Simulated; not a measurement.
# Molecular dynamics of AlH2ClF2 (part 1 of 3)

The run: molecular dynamics of AlH2ClF2. Method and program: RKS PBE-D4/def2-SVP.

It belongs to a series of runs on one base structure; here: dynamics from the highest image of the converged band. Figures and captions count atoms from 1; the log counts them from 0 in places.

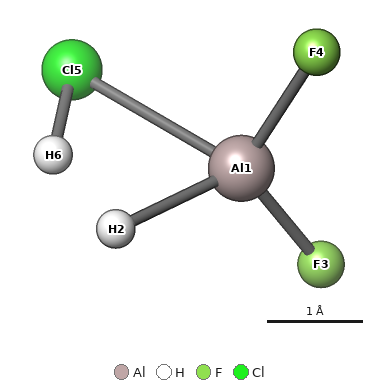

**Figure 1.** The starting structure (ball-and-stick view, seen at a tilt; atoms are numbered from 1 in the order of the input). Sticks mark near contacts.

Input file:
```yaml
crystal:
  periodic: [false, false, false]
  atoms:
    - { symbol: Al, position_ang: [0.010101, -0.125675, 0.066357] }
    - { symbol: H, position_ang: [0.014177, 0.177339, 1.681109] }
    - { symbol: F, position_ang: [1.44736, 0.131429, -0.743907] }
    - { symbol: F, position_ang: [-1.449966, 0.055914, -0.723352] }
    - { symbol: Cl, position_ang: [0.076109, -2.396473, 0.949836] }
    - { symbol: H, position_ang: [0.05132, -1.223335, 1.737957] }
basis:
  gaussian: { orbitals: def2-SVP }
hamiltonian:
  xc: pbe
  dispersion: d4
md:
  timestep: 0.5
  n_steps: 200
  ensemble: nve
  temperature: 100.0
  initial_velocities: maxwell_boltzmann
  seed: 6610
```

Launched with:
```bash
dft run input.yaml --threads 2 --pin off --max-ram 3072MiB --backend cpu --events-out ev --progress --plain --runs-dir out
```

What the program printed:
```
Engine: dft, aarch64-unknown-linux-gnu
Functional definition: PBE
  parameter kappa = 0.804
  parameter beta = 0.06672455060314922
  exchange = pbe_x(kappa = kappa, mu = beta*pi^2/3)
  correlation = pbe_c(beta = beta)
800 factors; their error is unknown
mean field evaluation 1: about -24561.0483 eV, gradient 5.1e1 eV
mean field evaluation 2: about -24540.0004 eV, gradient 1.3e2 eV
mean field evaluation 4: about -24565.3113 eV, gradient 2.8e0 eV
mean field evaluation 8: about -24565.3378 eV, gradient 5.8e-2 eV
mean field evaluation 16: about -24565.2894 eV, gradient 2.8e-5 eV
mean field -24565.28938327 eV, -902.7577338840 hartree, gradient 2.8e-5 eV, S^2 0.000000; 0 other end points of the search recorded, 0 dependent functions left out
the calculation of the forces begins
reference -24565.28942153 eV, -902.7577352900 hartree; 25, 25 occupied and 49, 49 virtual orbitals, 800 factors
md step     0: t =     0.00 fs  T =   100.0 K  F+E_penalty+E_count = -24565.39273353 eV  E_kin = 0.051704 eV  conserved = -24565.34102953 eV  (25 SCF iters)
these checks for a lower state are left out or cut short: starts, cluster_reference, orbital_swaps, neighbouring_geometries, increment
800 factors; their error is unknown
mean field -24565.28924581 eV, -902.7577288325 hartree, gradient 2.0e-5 eV, S^2 0.000000; 0 other end points of the search recorded, 0 dependent functions left out
the calculation of the forces begins
reference -24565.28928409 eV, -902.7577302391 hartree; 25, 25 occupied and 49, 49 virtual orbitals, 800 factors
md step     1: t =     0.50 fs  T =    99.8 K  F+E_penalty+E_count = -24565.39260848 eV  E_kin = 0.051580 eV  conserved = -24565.34102898 eV  (23 SCF iters)
[... from here on the SCF iterations and repeated set-up lines of each step are left out, up to the last step ...]
md step     2: t =     1.00 fs  T =    98.9 K  F+E_penalty+E_count = -24565.39218423 eV  E_kin = 0.051157 eV  conserved = -24565.34102755 eV  (22 SCF iters)
md step     3: t =     1.50 fs  T =    97.6 K  F+E_penalty+E_count = -24565.39148279 eV  E_kin = 0.050457 eV  conserved = -24565.34102534 eV  (22 SCF iters)
md step     4: t =     2.00 fs  T =    95.8 K  F+E_penalty+E_count = -24565.39053860 eV  E_kin = 0.049516 eV  conserved = -24565.34102250 eV  (22 SCF iters)
md step     5: t =     2.50 fs  T =    93.6 K  F+E_penalty+E_count = -24565.38939613 eV  E_kin = 0.048377 eV  conserved = -24565.34101923 eV  (22 SCF iters)
md step     6: t =     3.00 fs  T =    91.1 K  F+E_penalty+E_count = -24565.38810678 eV  E_kin = 0.047091 eV  conserved = -24565.34101574 eV  (22 SCF iters)
md step     7: t =     3.50 fs  T =    88.4 K  F+E_penalty+E_count = -24565.38672541 eV  E_kin = 0.045713 eV  conserved = -24565.34101226 eV  (22 SCF iters)
md step     8: t =     4.00 fs  T =    85.7 K  F+E_penalty+E_count = -24565.38530686 eV  E_kin = 0.044298 eV  conserved = -24565.34100900 eV  (22 SCF iters)
md step     9: t =     4.50 fs  T =    83.0 K  F+E_penalty+E_count = -24565.38390279 eV  E_kin = 0.042897 eV  conserved = -24565.34100610 eV  (22 SCF iters)
md step    10: t =     5.00 fs  T =    80.4 K  F+E_penalty+E_count = -24565.38255914 eV  E_kin = 0.041555 eV  conserved = -24565.34100368 eV  (22 SCF iters)
md step    11: t =     5.50 fs  T =    78.0 K  F+E_penalty+E_count = -24565.38131445 eV  E_kin = 0.040313 eV  conserved = -24565.34100177 eV  (22 SCF iters)
md step    12: t =     6.00 fs  T =    75.8 K  F+E_penalty+E_count = -24565.38019922 eV  E_kin = 0.039199 eV  conserved = -24565.34100037 eV  (21 SCF iters)
md step    13: t =     6.50 fs  T =    74.0 K  F+E_penalty+E_count = -24565.37923609 eV  E_kin = 0.038237 eV  conserved = -24565.34099941 eV  (21 SCF iters)
md step    14: t =     7.00 fs  T =    72.4 K  F+E_penalty+E_count = -24565.37844083 eV  E_kin = 0.037442 eV  conserved = -24565.34099879 eV  (21 SCF iters)
md step    15: t =     7.50 fs  T =    71.2 K  F+E_penalty+E_count = -24565.37782389 eV  E_kin = 0.036825 eV  conserved = -24565.34099840 eV  (21 SCF iters)
md step    16: t =     8.00 fs  T =    70.4 K  F+E_penalty+E_count = -24565.37739212 eV  E_kin = 0.036394 eV  conserved = -24565.34099813 eV  (21 SCF iters)
md step    17: t =     8.50 fs  T =    69.9 K  F+E_penalty+E_count = -24565.37715030 eV  E_kin = 0.036152 eV  conserved = -24565.34099792 eV  (21 SCF iters)
md step    18: t =     9.00 fs  T =    69.8 K  F+E_penalty+E_count = -24565.37710241 eV  E_kin = 0.036105 eV  conserved = -24565.34099772 eV  (21 SCF iters)
md step    19: t =     9.50 fs  T =    70.1 K  F+E_penalty+E_count = -24565.37725229 eV  E_kin = 0.036255 eV  conserved = -24565.34099767 eV  (21 SCF iters)
md step    20: t =    10.00 fs  T =    70.8 K  F+E_penalty+E_count = -24565.37760305 eV  E_kin = 0.036606 eV  conserved = -24565.34099753 eV  (21 SCF iters)
md step    21: t =    10.50 fs  T =    71.9 K  F+E_penalty+E_count = -24565.37815709 eV  E_kin = 0.037160 eV  conserved = -24565.34099747 eV  (22 SCF iters)
md step    22: t =    11.00 fs  T =    73.3 K  F+E_penalty+E_count = -24565.37891451 eV  E_kin = 0.037917 eV  conserved = -24565.34099770 eV  (26 SCF iters)
md step    23: t =    11.50 fs  T =    75.2 K  F+E_penalty+E_count = -24565.37987134 eV  E_kin = 0.038873 eV  conserved = -24565.34099825 eV  (22 SCF iters)
md step    24: t =    12.00 fs  T =    77.4 K  F+E_penalty+E_count = -24565.38101844 eV  E_kin = 0.040019 eV  conserved = -24565.34099926 eV  (22 SCF iters)
md step    25: t =    12.50 fs  T =    80.0 K  F+E_penalty+E_count = -24565.38233998 eV  E_kin = 0.041339 eV  conserved = -24565.34100064 eV  (22 SCF iters)
md step    26: t =    13.00 fs  T =    82.8 K  F+E_penalty+E_count = -24565.38381329 eV  E_kin = 0.042811 eV  conserved = -24565.34100245 eV  (28 SCF iters)
md step    27: t =    13.50 fs  T =    85.9 K  F+E_penalty+E_count = -24565.38540887 eV  E_kin = 0.044404 eV  conserved = -24565.34100460 eV  (28 SCF iters)
md step    28: t =    14.00 fs  T =    89.1 K  F+E_penalty+E_count = -24565.38709152 eV  E_kin = 0.046085 eV  conserved = -24565.34100695 eV  (28 SCF iters)
md step    29: t =    14.50 fs  T =    92.5 K  F+E_penalty+E_count = -24565.38882234 eV  E_kin = 0.047813 eV  conserved = -24565.34100936 eV  (28 SCF iters)
md step    30: t =    15.00 fs  T =    95.8 K  F+E_penalty+E_count = -24565.39056120 eV  E_kin = 0.049550 eV  conserved = -24565.34101165 eV  (28 SCF iters)
md step    31: t =    15.50 fs  T =    99.1 K  F+E_penalty+E_count = -24565.39226961 eV  E_kin = 0.051256 eV  conserved = -24565.34101371 eV  (28 SCF iters)
md step    32: t =    16.00 fs  T =   102.3 K  F+E_penalty+E_count = -24565.39391338 eV  E_kin = 0.052898 eV  conserved = -24565.34101536 eV  (28 SCF iters)
md step    33: t =    16.50 fs  T =   105.3 K  F+E_penalty+E_count = -24565.39546508 eV  E_kin = 0.054449 eV  conserved = -24565.34101648 eV  (28 SCF iters)
md step    34: t =    17.00 fs  T =   108.1 K  F+E_penalty+E_count = -24565.39690568 eV  E_kin = 0.055889 eV  conserved = -24565.34101699 eV  (28 SCF iters)
md step    35: t =    17.50 fs  T =   110.6 K  F+E_penalty+E_count = -24565.39822540 eV  E_kin = 0.057208 eV  conserved = -24565.34101696 eV  (28 SCF iters)
md step    36: t =    18.00 fs  T =   113.0 K  F+E_penalty+E_count = -24565.39942322 eV  E_kin = 0.058407 eV  conserved = -24565.34101645 eV  (28 SCF iters)
md step    37: t =    18.50 fs  T =   115.1 K  F+E_penalty+E_count = -24565.40050588 eV  E_kin = 0.059490 eV  conserved = -24565.34101556 eV  (28 SCF iters)
md step    38: t =    19.00 fs  T =   117.0 K  F+E_penalty+E_count = -24565.40148594 eV  E_kin = 0.060471 eV  conserved = -24565.34101445 eV  (28 SCF iters)
md step    39: t =    19.50 fs  T =   118.7 K  F+E_penalty+E_count = -24565.40237964 eV  E_kin = 0.061366 eV  conserved = -24565.34101324 eV  (28 SCF iters)
md step    40: t =    20.00 fs  T =   120.3 K  F+E_penalty+E_count = -24565.40320475 eV  E_kin = 0.062193 eV  conserved = -24565.34101200 eV  (28 SCF iters)
md step    41: t =    20.50 fs  T =   121.8 K  F+E_penalty+E_count = -24565.40397912 eV  E_kin = 0.062968 eV  conserved = -24565.34101085 eV  (28 SCF iters)
md step    42: t =    21.00 fs  T =   123.2 K  F+E_penalty+E_count = -24565.40471970 eV  E_kin = 0.063710 eV  conserved = -24565.34100975 eV  (25 SCF iters)
md step    43: t =    21.50 fs  T =   124.6 K  F+E_penalty+E_count = -24565.40544286 eV  E_kin = 0.064434 eV  conserved = -24565.34100863 eV  (28 SCF iters)
md step    44: t =    22.00 fs  T =   126.0 K  F+E_penalty+E_count = -24565.40616536 eV  E_kin = 0.065158 eV  conserved = -24565.34100739 eV  (28 SCF iters)
md step    45: t =    22.50 fs  T =   127.5 K  F+E_penalty+E_count = -24565.40690595 eV  E_kin = 0.065900 eV  conserved = -24565.34100592 eV  (28 SCF iters)
md step    46: t =    23.00 fs  T =   129.0 K  F+E_penalty+E_count = -24565.40768703 eV  E_kin = 0.066683 eV  conserved = -24565.34100433 eV  (28 SCF iters)
md step    47: t =    23.50 fs  T =   130.6 K  F+E_penalty+E_count = -24565.40853483 eV  E_kin = 0.067532 eV  conserved = -24565.34100235 eV  (28 SCF iters)
md step    48: t =    24.00 fs  T =   132.4 K  F+E_penalty+E_count = -24565.40947984 eV  E_kin = 0.068480 eV  conserved = -24565.34100025 eV  (28 SCF iters)
md step    49: t =    24.50 fs  T =   134.5 K  F+E_penalty+E_count = -24565.41055418 eV  E_kin = 0.069556 eV  conserved = -24565.34099826 eV  (28 SCF iters)
md step    50: t =    25.00 fs  T =   136.9 K  F+E_penalty+E_count = -24565.41178828 eV  E_kin = 0.070792 eV  conserved = -24565.34099665 eV  (28 SCF iters)
md step    51: t =    25.50 fs  T =   139.7 K  F+E_penalty+E_count = -24565.41320670 eV  E_kin = 0.072211 eV  conserved = -24565.34099568 eV  (28 SCF iters)
md step    52: t =    26.00 fs  T =   142.8 K  F+E_penalty+E_count = -24565.41482424 eV  E_kin = 0.073829 eV  conserved = -24565.34099552 eV  (28 SCF iters)
md step    53: t =    26.50 fs  T =   146.3 K  F+E_penalty+E_count = -24565.41664349 eV  E_kin = 0.075647 eV  conserved = -24565.34099619 eV  (28 SCF iters)
md step    54: t =    27.00 fs  T =   150.2 K  F+E_penalty+E_count = -24565.41865473 eV  E_kin = 0.077657 eV  conserved = -24565.34099756 eV  (27 SCF iters)
md step    55: t =    27.50 fs  T =   154.4 K  F+E_penalty+E_count = -24565.42083845 eV  E_kin = 0.079839 eV  conserved = -24565.34099926 eV  (27 SCF iters)
md step    56: t =    28.00 fs  T =   158.9 K  F+E_penalty+E_count = -24565.42317029 eV  E_kin = 0.082169 eV  conserved = -24565.34100094 eV  (27 SCF iters)
md step    57: t =    28.50 fs  T =   163.7 K  F+E_penalty+E_count = -24565.42562687 eV  E_kin = 0.084625 eV  conserved = -24565.34100224 eV  (27 SCF iters)
md step    58: t =    29.00 fs  T =   168.6 K  F+E_penalty+E_count = -24565.42819138 eV  E_kin = 0.087188 eV  conserved = -24565.34100293 eV  (27 SCF iters)
md step    59: t =    29.50 fs  T =   173.8 K  F+E_penalty+E_count = -24565.43085721 eV  E_kin = 0.089854 eV  conserved = -24565.34100291 eV  (27 SCF iters)
md step    60: t =    30.00 fs  T =   179.1 K  F+E_penalty+E_count = -24565.43362885 eV  E_kin = 0.092626 eV  conserved = -24565.34100236 eV  (27 SCF iters)
md step    61: t =    30.50 fs  T =   184.7 K  F+E_penalty+E_count = -24565.43651934 eV  E_kin = 0.095518 eV  conserved = -24565.34100158 eV  (25 SCF iters)
md step    62: t =    31.00 fs  T =   190.6 K  F+E_penalty+E_count = -24565.43954530 eV  E_kin = 0.098544 eV  conserved = -24565.34100097 eV  (27 SCF iters)
md step    63: t =    31.50 fs  T =   196.7 K  F+E_penalty+E_count = -24565.44272018 eV  E_kin = 0.101719 eV  conserved = -24565.34100094 eV  (27 SCF iters)
md step    64: t =    32.00 fs  T =   203.2 K  F+E_penalty+E_count = -24565.44604762 eV  E_kin = 0.105046 eV  conserved = -24565.34100182 eV  (27 SCF iters)
md step    65: t =    32.50 fs  T =   209.9 K  F+E_penalty+E_count = -24565.44951642 eV  E_kin = 0.108513 eV  conserved = -24565.34100373 eV  (27 SCF iters)
md step    66: t =    33.00 fs  T =   216.8 K  F+E_penalty+E_count = -24565.45309837 eV  E_kin = 0.112092 eV  conserved = -24565.34100657 eV  (27 SCF iters)
md step    67: t =    33.50 fs  T =   223.9 K  F+E_penalty+E_count = -24565.45674971 eV  E_kin = 0.115740 eV  conserved = -24565.34101000 eV  (27 SCF iters)
md step    68: t =    34.00 fs  T =   230.9 K  F+E_penalty+E_count = -24565.46041610 eV  E_kin = 0.119403 eV  conserved = -24565.34101358 eV  (27 SCF iters)
md step    69: t =    34.50 fs  T =   237.9 K  F+E_penalty+E_count = -24565.46404008 eV  E_kin = 0.123023 eV  conserved = -24565.34101681 eV  (27 SCF iters)
md step    70: t =    35.00 fs  T =   244.8 K  F+E_penalty+E_count = -24565.46756922 eV  E_kin = 0.126550 eV  conserved = -24565.34101918 eV  (27 SCF iters)
md step    71: t =    35.50 fs  T =   251.3 K  F+E_penalty+E_count = -24565.47096360 eV  E_kin = 0.129943 eV  conserved = -24565.34102050 eV  (27 SCF iters)
md step    72: t =    36.00 fs  T =   257.6 K  F+E_penalty+E_count = -24565.47419972 eV  E_kin = 0.133179 eV  conserved = -24565.34102081 eV  (27 SCF iters)
md step    73: t =    36.50 fs  T =   263.5 K  F+E_penalty+E_count = -24565.47727044 eV  E_kin = 0.136250 eV  conserved = -24565.34102032 eV  (27 SCF iters)
md step    74: t =    37.00 fs  T =   269.2 K  F+E_penalty+E_count = -24565.48018100 eV  E_kin = 0.139161 eV  conserved = -24565.34101958 eV  (27 SCF iters)
md step    75: t =    37.50 fs  T =   274.5 K  F+E_penalty+E_count = -24565.48294149 eV  E_kin = 0.141922 eV  conserved = -24565.34101911 eV  (27 SCF iters)
md step    76: t =    38.00 fs  T =   279.6 K  F+E_penalty+E_count = -24565.48555892 eV  E_kin = 0.144540 eV  conserved = -24565.34101938 eV  (27 SCF iters)
md step    77: t =    38.50 fs  T =   284.3 K  F+E_penalty+E_count = -24565.48803067 eV  E_kin = 0.147010 eV  conserved = -24565.34102051 eV  (27 SCF iters)
md step    78: t =    39.00 fs  T =   288.8 K  F+E_penalty+E_count = -24565.49034209 eV  E_kin = 0.149320 eV  conserved = -24565.34102242 eV  (27 SCF iters)
md step    79: t =    39.50 fs  T =   292.9 K  F+E_penalty+E_count = -24565.49246838 eV  E_kin = 0.151444 eV  conserved = -24565.34102471 eV  (27 SCF iters)
md step    80: t =    40.00 fs  T =   296.6 K  F+E_penalty+E_count = -24565.49438076 eV  E_kin = 0.153354 eV  conserved = -24565.34102684 eV  (25 SCF iters)
md step    81: t =    40.50 fs  T =   299.8 K  F+E_penalty+E_count = -24565.49605458 eV  E_kin = 0.155026 eV  conserved = -24565.34102829 eV  (27 SCF iters)
md step    82: t =    41.00 fs  T =   302.6 K  F+E_penalty+E_count = -24565.49747704 eV  E_kin = 0.156448 eV  conserved = -24565.34102872 eV  (27 SCF iters)
md step    83: t =    41.50 fs  T =   304.9 K  F+E_penalty+E_count = -24565.49865200 eV  E_kin = 0.157624 eV  conserved = -24565.34102802 eV  (27 SCF iters)
md step    84: t =    42.00 fs  T =   306.7 K  F+E_penalty+E_count = -24565.49960062 eV  E_kin = 0.158574 eV  conserved = -24565.34102643 eV  (27 SCF iters)
md step    85: t =    42.50 fs  T =   308.2 K  F+E_penalty+E_count = -24565.50035727 eV  E_kin = 0.159333 eV  conserved = -24565.34102437 eV  (27 SCF iters)
md step    86: t =    43.00 fs  T =   309.3 K  F+E_penalty+E_count = -24565.50096212 eV  E_kin = 0.159940 eV  conserved = -24565.34102228 eV  (27 SCF iters)
md step    87: t =    43.50 fs  T =   310.3 K  F+E_penalty+E_count = -24565.50145267 eV  E_kin = 0.160432 eV  conserved = -24565.34102087 eV  (27 SCF iters)
md step    88: t =    44.00 fs  T =   311.1 K  F+E_penalty+E_count = -24565.50185504 eV  E_kin = 0.160835 eV  conserved = -24565.34102031 eV  (27 SCF iters)
md step    89: t =    44.50 fs  T =   311.7 K  F+E_penalty+E_count = -24565.50217927 eV  E_kin = 0.161159 eV  conserved = -24565.34102069 eV  (27 SCF iters)
md step    90: t =    45.00 fs  T =   312.2 K  F+E_penalty+E_count = -24565.50241805 eV  E_kin = 0.161396 eV  conserved = -24565.34102181 eV  (27 SCF iters)
md step    91: t =    45.50 fs  T =   312.4 K  F+E_penalty+E_count = -24565.50255003 eV  E_kin = 0.161527 eV  conserved = -24565.34102324 eV  (27 SCF iters)
md step    92: t =    46.00 fs  T =   312.4 K  F+E_penalty+E_count = -24565.50254657 eV  E_kin = 0.161522 eV  conserved = -24565.34102432 eV  (27 SCF iters)
md step    93: t =    46.50 fs  T =   312.1 K  F+E_penalty+E_count = -24565.50238096 eV  E_kin = 0.161356 eV  conserved = -24565.34102482 eV  (27 SCF iters)
md step    94: t =    47.00 fs  T =   311.4 K  F+E_penalty+E_count = -24565.50203599 eV  E_kin = 0.161012 eV  conserved = -24565.34102428 eV  (27 SCF iters)
md step    95: t =    47.50 fs  T =   310.4 K  F+E_penalty+E_count = -24565.50151014 eV  E_kin = 0.160487 eV  conserved = -24565.34102267 eV  (27 SCF iters)
md step    96: t =    48.00 fs  T =   309.1 K  F+E_penalty+E_count = -24565.50081880 eV  E_kin = 0.159799 eV  conserved = -24565.34102024 eV  (27 SCF iters)
md step    97: t =    48.50 fs  T =   307.5 K  F+E_penalty+E_count = -24565.49999065 eV  E_kin = 0.158973 eV  conserved = -24565.34101753 eV  (27 SCF iters)
md step    98: t =    49.00 fs  T =   305.7 K  F+E_penalty+E_count = -24565.49906004 eV  E_kin = 0.158045 eV  conserved = -24565.34101517 eV  (27 SCF iters)
md step    99: t =    49.50 fs  T =   303.7 K  F+E_penalty+E_count = -24565.49805739 eV  E_kin = 0.157044 eV  conserved = -24565.34101377 eV  (25 SCF iters)
md step   100: t =    50.00 fs  T =   301.7 K  F+E_penalty+E_count = -24565.49700043 eV  E_kin = 0.155987 eV  conserved = -24565.34101364 eV  (27 SCF iters)
md step   101: t =    50.50 fs  T =   299.5 K  F+E_penalty+E_count = -24565.49588918 eV  E_kin = 0.154874 eV  conserved = -24565.34101476 eV  (27 SCF iters)
md step   102: t =    51.00 fs  T =   297.2 K  F+E_penalty+E_count = -24565.49470617 eV  E_kin = 0.153689 eV  conserved = -24565.34101678 eV  (27 SCF iters)
md step   103: t =    51.50 fs  T =   294.8 K  F+E_penalty+E_count = -24565.49342211 eV  E_kin = 0.152403 eV  conserved = -24565.34101914 eV  (27 SCF iters)
md step   104: t =    52.00 fs  T =   292.0 K  F+E_penalty+E_count = -24565.49200489 eV  E_kin = 0.150984 eV  conserved = -24565.34102096 eV  (27 SCF iters)
md step   105: t =    52.50 fs  T =   289.0 K  F+E_penalty+E_count = -24565.49043047 eV  E_kin = 0.149409 eV  conserved = -24565.34102181 eV  (27 SCF iters)
md step   106: t =    53.00 fs  T =   285.6 K  F+E_penalty+E_count = -24565.48869068 eV  E_kin = 0.147669 eV  conserved = -24565.34102140 eV  (27 SCF iters)
md step   107: t =    53.50 fs  T =   281.9 K  F+E_penalty+E_count = -24565.48679732 eV  E_kin = 0.145778 eV  conserved = -24565.34101981 eV  (27 SCF iters)
```

Time and hardware: a run of the PBE-D4/def2-SVP dynamics calculation behind this (6 atoms in its input) took 3.2 min of wall time on 2 threads of Arm Neoverse V1, with a peak memory of 0.12 GiB. The host was shared, so the time is rough. The program was a development build.
